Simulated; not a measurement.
# The band structure of ZrSeS

A single layer of ZrSeS with a hexagonal cell, 3.0 Å from its lowest to its highest nuclei, a = 3.707 Å in the plane. The bands below were taken from a PBE calculation by the program (a plane-wave cutoff of 420 eV and 6 × 6 × 1 k-points). Dots are the computed points. Zero is the top of the valence band.

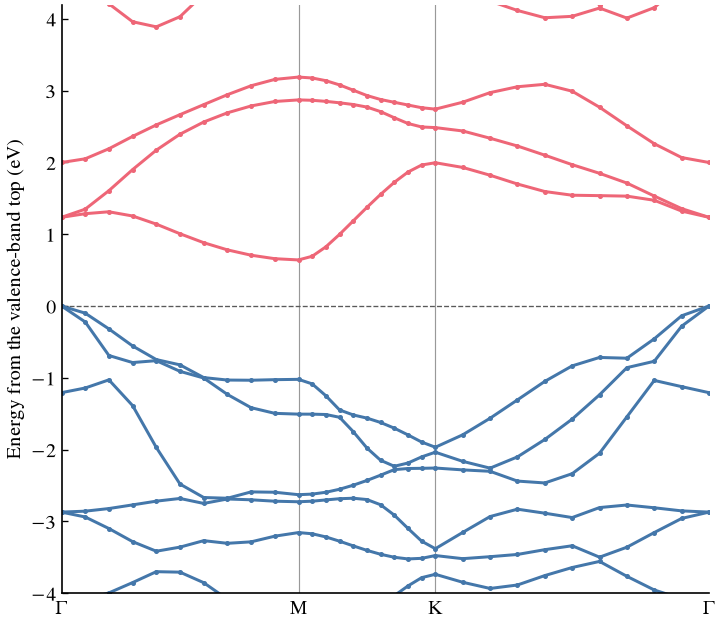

## Exercises

1. Where on the path is the highest filled state?
2. Where is the bottom of the conduction band?
3. Is the gap on this path direct, and how large is it?

## Answers

1. At Γ.
2. At M.
3. Indirect, 0.64 eV; the smallest vertical gap is 1.23 eV.

PBE as a rule gives too small a gap, so the measured one is probably larger. The run leaves out spin–orbit coupling, which splits some of these bands by up to a few tenths of an eV.

Measured cost: 4.6 s on 4 threads of Arm Neoverse V1, shared host (SCF and bands, PBE, ZrSeS, 3 atoms, k-mesh 6×6×1, cutoff 420 eV).
